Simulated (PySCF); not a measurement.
# C2H7ClSi2: core binding energies at several levels of theory, part 3 of 4

PySCF 2.14.0. Atoms count from 0. Earlier steps stand in the parts before.

## Step 8: X-ray photoelectron lines: SCAN, X2C

What the job is given:

```
{"job": {"kind": "xps", "basis": "pcX-1"}, "charge": 0, "multiplicity": 1}
Cl     1.599403    -2.405579     0.302366
C      0.866429    -0.922632    -0.349840
Si     0.916098     0.711875     0.643267
C     -0.818814     1.128150    -0.020671
Si    -1.034566    -0.721189    -0.414453
H      1.285517    -0.745622    -1.355612
H      0.893233     0.440748     2.109986
H      2.025735     1.658703     0.316138
H     -0.773587     1.741446    -0.935551
H     -1.532681     1.588732     0.676625
H     -1.703555    -1.083781    -1.701187
H     -1.677198    -1.453548     0.715239
```

With the program's defaults for keys left out, this is: delta-SCF UKS SCAN, pcX-1 on the ionised atom, pcseg-1 elsewhere, spin-free X2C.

Output:

```text
ground state, core basis on atom 0 (Cl), 139 functions
  cycle   1  E = -1122.04896826  |g| = 4.75e-01
  cycle   2  E = -1121.98450186  |g| = 6.45e-01
  cycle   3  E = -1122.10669139  |g| = 9.01e-02
  cycle   4  E = -1122.10889673  |g| = 4.10e-02
  cycle   5  E = -1122.10924470  |g| = 9.84e-03
  cycle   6  E = -1122.10926486  |g| = 5.04e-03
  cycle   7  E = -1122.10927318  |g| = 6.91e-04
  cycle   8  E = -1122.10927145  |g| = 1.68e-04
  E(ground) = -1122.16547546 Eh
hole in Cl 1s of atom 0
  cycle   1  E = -1016.91949774  |g| = 5.47e+00
  cycle   2  E = -1016.24434969  |g| = 2.38e+00
  cycle   3  E = -1010.45712965  |g| = 3.16e+00
  cycle   4  E = -1018.00662876  |g| = 5.35e-01
  cycle   5  E = -1018.05186185  |g| = 4.67e-01
  cycle   6  E = -1018.16201321  |g| = 6.45e-02
  cycle   7  E = -1018.16355674  |g| = 4.26e-02
  cycle   8  E = -1018.16452258  |g| = 1.09e-02
  cycle   9  E = -1018.16459375  |g| = 3.00e-03
  cycle  10  E = -1018.16459675  |g| = 7.02e-04
  cycle  11  E = -1018.16459838  |g| = 1.16e-04
  E(ion) = -1018.22855105 Eh   <S^2> = 0.7526   hole on atom = 1.000   binding energy = 2828.268 eV
hole in Cl 2p of atom 0
  cycle   1  E = -1114.05230641  |g| = 1.70e+00
  cycle   2  E = -1112.86934532  |g| = 1.62e+00
  cycle   3  E = -1113.77674446  |g| = 1.07e+00
  cycle   4  E = -1114.48177060  |g| = 2.17e-01
  cycle   5  E = -1114.50915279  |g| = 1.17e-01
  cycle   6  E = -1114.51598742  |g| = 2.59e-02
  cycle   7  E = -1114.51629119  |g| = 1.42e-02
  cycle   8  E = -1114.51640501  |g| = 3.70e-03
  cycle   9  E = -1114.51641445  |g| = 5.54e-04
  cycle  10  E = -1114.51641305  |g| = 1.61e-04
  E(ion) = -1114.58125753 Eh   <S^2> = 0.7516   hole on atom = 1.001   binding energy = 206.377 eV
  2p3/2 = 205.760 eV   2p1/2 = 207.404 eV
ground state, core basis on atom 1 (C), 127 functions
  cycle   1  E = -1121.93064516  |g| = 2.99e-02
  cycle   2  E = -1121.93043090  |g| = 3.84e-02
  cycle   3  E = -1121.93079540  |g| = 8.61e-03
  cycle   4  E = -1121.93081391  |g| = 3.54e-03
  cycle   5  E = -1121.93081695  |g| = 5.00e-04
  E(ground) = -1121.99976929 Eh
hole in C 1s of atom 1
  cycle   1  E = -1110.64564491  |g| = 1.52e+00
  cycle   2  E = -1109.34043571  |g| = 2.16e+00
  cycle   3  E = -1111.13822902  |g| = 4.58e-01
  cycle   4  E = -1111.22187556  |g| = 1.76e-01
  cycle   5  E = -1111.23868528  |g| = 4.04e-02
  cycle   6  E = -1111.23962770  |g| = 8.19e-03
  cycle   7  E = -1111.23966925  |g| = 4.48e-03
  cycle   8  E = -1111.23968665  |g| = 2.29e-03
  cycle   9  E = -1111.23969166  |g| = 1.01e-03
  cycle  10  E = -1111.23969285  |g| = 2.41e-04
  E(ion) = -1111.30508045 Eh   <S^2> = 0.7769   hole on atom = 1.000   binding energy = 291.017 eV
ground state, core basis on atom 2 (Si), 139 functions
  cycle   1  E = -1122.02832951  |g| = 1.83e-01
  cycle   2  E = -1122.02772239  |g| = 6.49e-02
  cycle   3  E = -1122.02679933  |g| = 8.41e-02
  cycle   4  E = -1122.02874405  |g| = 6.94e-03
  cycle   5  E = -1122.02874928  |g| = 9.90e-04
  cycle   6  E = -1122.02875150  |g| = 1.39e-04
  E(ground) = -1122.05601686 Eh
hole in Si 1s of atom 2
  cycle   1  E = -1053.09188949  |g| = 4.35e+00
  cycle   2  E = -1052.98285732  |g| = 2.20e+00
  cycle   3  E = -1053.64144130  |g| = 8.67e-01
  cycle   4  E = -1054.11108645  |g| = 2.70e-01
  cycle   5  E = -1054.14876550  |g| = 1.26e-01
  cycle   6  E = -1054.15620384  |g| = 4.79e-02
  cycle   7  E = -1054.15747631  |g| = 7.80e-03
  cycle   8  E = -1054.15751362  |g| = 2.81e-03
  cycle   9  E = -1054.15751608  |g| = 9.00e-04
  cycle  10  E = -1054.15751701  |g| = 3.75e-04
  E(ion) = -1054.19266657 Eh   <S^2> = 0.7525   hole on atom = 1.000   binding energy = 1846.656 eV
hole in Si 2p of atom 2
  cycle   1  E = -1117.74830011  |g| = 1.23e+00
  cycle   2  E = -1117.46629894  |g| = 1.19e+00
  cycle   3  E = -1118.01323725  |g| = 3.02e-01
  cycle   4  E = -1118.07399134  |g| = 8.52e-02
  cycle   5  E = -1118.07664417  |g| = 5.51e-02
  cycle   6  E = -1118.07832927  |g| = 9.79e-03
  cycle   7  E = -1118.07837814  |g| = 3.20e-03
  cycle   8  E = -1118.07838474  |g| = 1.08e-03
  cycle   9  E = -1118.07838462  |g| = 3.80e-04
  E(ion) = -1118.11647668 Eh   <S^2> = 0.7522   hole on atom = 1.002   binding energy = 107.200 eV
  2p3/2 = 106.984 eV   2p1/2 = 107.605 eV
ground state, core basis on atom 3 (C), 127 functions
  cycle   1  E = -1121.93002434  |g| = 4.65e-02
  cycle   2  E = -1121.92966279  |g| = 5.68e-02
  cycle   3  E = -1121.93056243  |g| = 9.23e-03
  cycle   4  E = -1121.93058807  |g| = 3.71e-03
  cycle   5  E = -1121.93059179  |g| = 5.96e-04
  cycle   6  E = -1121.93059300  |g| = 2.65e-04
  E(ground) = -1121.99998492 Eh
hole in C 1s of atom 3
  cycle   1  E = -1110.69035477  |g| = 1.51e+00
  cycle   2  E = -1109.88446436  |g| = 1.86e+00
  cycle   3  E = -1111.21832836  |g| = 3.54e-01
  cycle   4  E = -1111.26958604  |g| = 1.08e-01
  cycle   5  E = -1111.27606751  |g| = 3.77e-02
  cycle   6  E = -1111.27693408  |g| = 4.26e-03
  cycle   7  E = -1111.27694187  |g| = 3.51e-03
  cycle   8  E = -1111.27695028  |g| = 1.33e-03
  cycle   9  E = -1111.27695114  |g| = 4.38e-04
  E(ion) = -1111.34434057 Eh   <S^2> = 0.7681   hole on atom = 1.000   binding energy = 289.955 eV
```

It took 55 s on 1 thread of Arm Neoverse N1, shared host; peak memory 0.53 GiB.

The holes in one table. −ε is the ground-state orbital energy:

| hole | stands for | environment | ΔSCF (eV; 2p as the shell's mean) | −ε (eV) | ⟨S²⟩ |
| --- | --- | --- | --- | --- | --- |
| Cl1s on Cl0 | Cl0 | chlorine bonded to C | 2828.27 | 2763.4 | 0.753 |
| Cl2p on Cl0 | Cl0 | chlorine bonded to C | 206.31 | 193.1 | 0.752 |
| C1s on C1 | C1 | sp3 CH bonded to Cl and 2 Si | 291.02 | 274.7 | 0.777 |
| Si1s on Si2 | Si2, Si4 | silicon bonded to 2 C, 2 H, in a 4-membered ring | 1846.66 | 1793.7 | 0.753 |
| Si2p on Si2 | Si2, Si4 | silicon bonded to 2 C, 2 H, in a 4-membered ring | 107.19 | 96.5 | 0.752 |
| C1s on C3 | C3 | sp3 CH2 bonded to 2 Si | 289.95 | 273.5 | 0.768 |

Each hole run stands for the others of its class of like atoms.

With the spin-orbit splitting: Cl0 2p3/2 205.76, 2p1/2 207.40 eV; Si2 2p3/2 106.98, 2p1/2 107.60 eV. The table gives each 2p level as the mean over the whole 2p shell (two parts 2p3/2, one part 2p1/2), which differs a little from the single hole in the log.

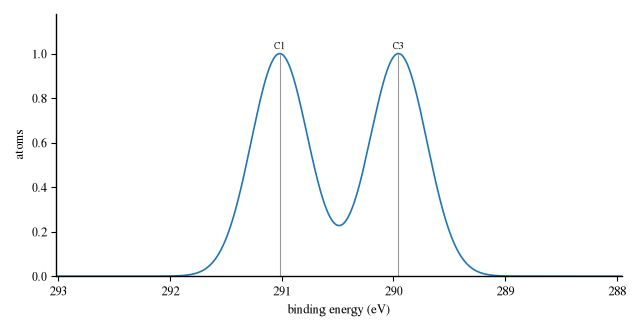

The C1s photoelectron lines, weighted by the number of atoms. Lines are broadened to a width of 0.60 eV (Gaussian).

## Step 9: Core holes by ΔSCF: SCAN, X2C

Settings changed since step 8:

```diff
@@ -1,2 +1,2 @@
-{"job": {"kind": "xps", "basis": "pcX-1"}, "charge": 0, "multiplicity": 1}
+{"job": {"kind": "xps", "basis": "def2-TZVP"}, "charge": 0, "multiplicity": 1}
 Cl     1.599403    -2.405579     0.302366
```

Level: delta-SCF UKS SCAN, def2-TZVP on the ionised atom, pcseg-1 elsewhere, spin-free X2C.

Output:

```text
ground state, core basis on atom 0 (Cl), 136 functions
  cycle   1  E = -1121.89707786  |g| = 4.74e-01
  cycle   2  E = -1121.83158148  |g| = 6.52e-01
  cycle   3  E = -1121.95641305  |g| = 8.91e-02
  cycle   4  E = -1121.95854841  |g| = 4.14e-02
  cycle   5  E = -1121.95892005  |g| = 1.00e-02
  cycle   6  E = -1121.95894441  |g| = 4.99e-03
  cycle   7  E = -1121.95895056  |g| = 7.66e-04
  cycle   8  E = -1121.95895482  |g| = 2.23e-04
  E(ground) = -1122.01428530 Eh
hole in Cl 1s of atom 0
  cycle   1  E = -1016.75756870  |g| = 3.72e+00
  cycle   2  E = -1015.72565144  |g| = 2.10e+00
  cycle   3  E = -1009.97318609  |g| = 3.00e+00
  cycle   4  E = -1017.67951343  |g| = 5.40e-01
  cycle   5  E = -1017.76231727  |g| = 4.19e-01
  cycle   6  E = -1017.85407357  |g| = 8.13e-02
  cycle   7  E = -1017.85686965  |g| = 5.19e-02
  cycle   8  E = -1017.85836038  |g| = 1.04e-02
  cycle   9  E = -1017.85842242  |g| = 2.99e-03
  cycle  10  E = -1017.85842838  |g| = 6.69e-04
  cycle  11  E = -1017.85842825  |g| = 1.47e-04
  E(ion) = -1017.92454268 Eh   <S^2> = 0.7523   hole on atom = 1.000   binding energy = 2832.426 eV
hole in Cl 2p of atom 0
  cycle   1  E = -1113.89121102  |g| = 1.62e+00
  cycle   2  E = -1112.44803160  |g| = 1.66e+00
  cycle   3  E = -1113.69900091  |g| = 1.00e+00
  cycle   4  E = -1114.31399406  |g| = 2.18e-01
  cycle   5  E = -1114.33837359  |g| = 1.44e-01
  cycle   6  E = -1114.34844065  |g| = 3.75e-02
  cycle   7  E = -1114.34914485  |g| = 1.51e-02
  cycle   8  E = -1114.34927324  |g| = 3.97e-03
  cycle   9  E = -1114.34928474  |g| = 7.28e-04
  cycle  10  E = -1114.34928158  |g| = 3.56e-04
  E(ion) = -1114.41351572 Eh   <S^2> = 0.7514   hole on atom = 1.001   binding energy = 206.827 eV
  2p3/2 = 206.224 eV   2p1/2 = 207.847 eV
ground state, core basis on atom 1 (C), 134 functions
  cycle   1  E = -1121.95320522  |g| = 2.37e-02
  cycle   2  E = -1121.95312259  |g| = 2.87e-02
  cycle   3  E = -1121.95337374  |g| = 4.80e-03
  cycle   4  E = -1121.95338190  |g| = 1.95e-03
  cycle   5  E = -1121.95338170  |g| = 5.44e-04
  cycle   6  E = -1121.95338399  |g| = 1.76e-04
  E(ground) = -1122.02230760 Eh
hole in C 1s of atom 1
  cycle   1  E = -1110.66578728  |g| = 1.48e+00
  cycle   2  E = -1109.20149796  |g| = 2.08e+00
  cycle   3  E = -1111.10362013  |g| = 5.27e-01
  cycle   4  E = -1111.22350654  |g| = 1.95e-01
  cycle   5  E = -1111.24127611  |g| = 8.78e-02
  cycle   6  E = -1111.24544168  |g| = 1.65e-02
  cycle   7  E = -1111.24562445  |g| = 6.08e-03
  cycle   8  E = -1111.24566662  |g| = 3.05e-03
  cycle   9  E = -1111.24567959  |g| = 1.40e-03
  cycle  10  E = -1111.24568377  |g| = 3.66e-04
  E(ion) = -1111.31093037 Eh   <S^2> = 0.7758   hole on atom = 1.000   binding energy = 291.471 eV
ground state, core basis on atom 2 (Si), 136 functions
  cycle   1  E = -1121.97736968  |g| = 4.25e-02
  cycle   2  E = -1121.97725026  |g| = 3.87e-02
  cycle   3  E = -1121.97752992  |g| = 1.39e-02
  cycle   4  E = -1121.97758561  |g| = 2.41e-03
  cycle   5  E = -1121.97758563  |g| = 6.22e-04
  cycle   6  E = -1121.97758862  |g| = 2.57e-04
  E(ground) = -1122.00587633 Eh
hole in Si 1s of atom 2
  cycle   1  E = -1053.02268806  |g| = 2.95e+00
  cycle   2  E = -1052.73140719  |g| = 1.88e+00
  cycle   3  E = -1053.50367088  |g| = 7.83e-01
  cycle   4  E = -1053.94999609  |g| = 1.72e-01
  cycle   5  E = -1053.96042279  |g| = 1.17e-01
  cycle   6  E = -1053.96816411  |g| = 2.16e-02
  cycle   7  E = -1053.96841860  |g| = 5.01e-03
  cycle   8  E = -1053.96843432  |g| = 1.33e-03
  cycle   9  E = -1053.96843713  |g| = 5.55e-04
  cycle  10  E = -1053.96843657  |g| = 2.32e-04
  E(ion) = -1054.00410313 Eh   <S^2> = 0.7524   hole on atom = 1.000   binding energy = 1850.423 eV
hole in Si 2p of atom 2
  cycle   1  E = -1117.69712312  |g| = 1.19e+00
  cycle   2  E = -1117.32327347  |g| = 1.19e+00
  cycle   3  E = -1117.93659696  |g| = 3.45e-01
  cycle   4  E = -1118.02001423  |g| = 7.82e-02
  cycle   5  E = -1118.02187102  |g| = 5.67e-02
  cycle   6  E = -1118.02366364  |g| = 1.05e-02
  cycle   7  E = -1118.02372407  |g| = 2.67e-03
  cycle   8  E = -1118.02372932  |g| = 1.14e-03
  cycle   9  E = -1118.02373068  |g| = 4.60e-04
  E(ion) = -1118.06399232 Eh   <S^2> = 0.7523   hole on atom = 1.003   binding energy = 107.264 eV
  2p3/2 = 107.055 eV   2p1/2 = 107.666 eV
ground state, core basis on atom 3 (C), 134 functions
  cycle   1  E = -1121.95109872  |g| = 2.39e-02
  cycle   2  E = -1121.95106293  |g| = 2.53e-02
  cycle   3  E = -1121.95124837  |g| = 4.92e-03
  cycle   4  E = -1121.95125649  |g| = 2.06e-03
  cycle   5  E = -1121.95125859  |g| = 2.68e-04
  E(ground) = -1122.02089252 Eh
hole in C 1s of atom 3
  cycle   1  E = -1110.70918175  |g| = 1.47e+00
  cycle   2  E = -1109.94004825  |g| = 1.72e+00
  cycle   3  E = -1111.19692799  |g| = 4.07e-01
  cycle   4  E = -1111.27365126  |g| = 1.07e-01
  cycle   5  E = -1111.28017952  |g| = 3.90e-02
  cycle   6  E = -1111.28108753  |g| = 3.73e-03
  cycle   7  E = -1111.28109996  |g| = 2.39e-03
  cycle   8  E = -1111.28110338  |g| = 1.66e-03
  cycle   9  E = -1111.28110390  |g| = 4.84e-04
  E(ion) = -1111.34857516 Eh   <S^2> = 0.7669   hole on atom = 1.000   binding energy = 290.409 eV
```

Run time: 60 s. Hardware: 1 thread of Arm Neoverse N1, shared host; peak memory 0.53 GiB.

The holes in one table. −ε is the ground-state orbital energy:

| hole | stands for | environment | ΔSCF (eV; 2p as the shell's mean) | −ε (eV) | ⟨S²⟩ |
| --- | --- | --- | --- | --- | --- |
| Cl1s on Cl0 | Cl0 | chlorine bonded to C | 2832.43 | 2764.2 | 0.752 |
| Cl2p on Cl0 | Cl0 | chlorine bonded to C | 206.77 | 193.4 | 0.751 |
| C1s on C1 | C1 | sp3 CH bonded to Cl and 2 Si | 291.47 | 274.8 | 0.776 |
| Si1s on Si2 | Si2, Si4 | silicon bonded to 2 C, 2 H, in a 4-membered ring | 1850.42 | 1794.6 | 0.752 |
| Si2p on Si2 | Si2, Si4 | silicon bonded to 2 C, 2 H, in a 4-membered ring | 107.26 | 96.5 | 0.752 |
| C1s on C3 | C3 | sp3 CH2 bonded to 2 Si | 290.41 | 273.5 | 0.767 |

Each hole run stands for the others of its class of like atoms.

With the spin-orbit splitting: Cl0 2p3/2 206.22, 2p1/2 207.85 eV; Si2 2p3/2 107.06, 2p1/2 107.67 eV. The table gives each 2p level as the mean over the whole 2p shell (two parts 2p3/2, one part 2p1/2), which differs a little from the single hole in the log.

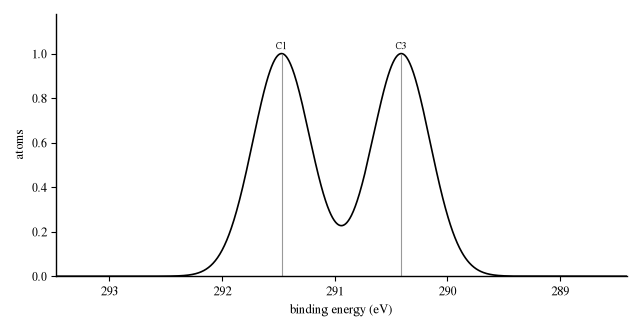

The C1s photoelectron lines, weighted by the number of atoms. Lines are broadened to a width of 0.60 eV (Gaussian).

(Part 3 of 4 ends here.)
